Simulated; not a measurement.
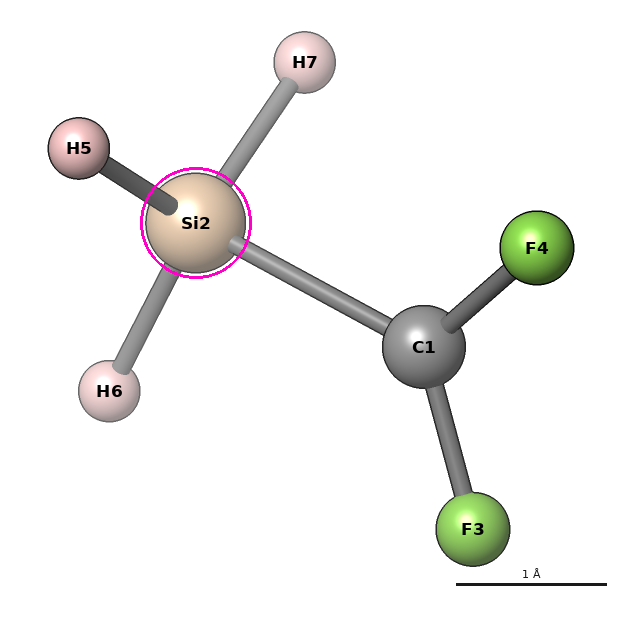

Orthographic view. Distant atoms are faded towards the background colour. The species has charge +1 and is a spin singlet. The computed structure is the end point of a PBE-D4/def2-SVP optimisation. No frequency run is at hand to confirm it as a minimum.

Which atoms are bonded to the circled atom?

The circled atom is Si2; it is bonded to C1, H5, H6, H7.

Which atom is nearest the viewer?

F4, 1.3 Å in front of the mean position.

Of Si2 and H5, which is nearer the viewer?

H5; the bond to Si2 points away from the viewer, so it looks shorter than its 1.50 Å.

Cost: the calculation behind this (7 atoms in its input) needed 14 s (wall time) on 2 threads of Intel Xeon Platinum 8259CL. The host was shared, so the time is rough. The program was a development build.
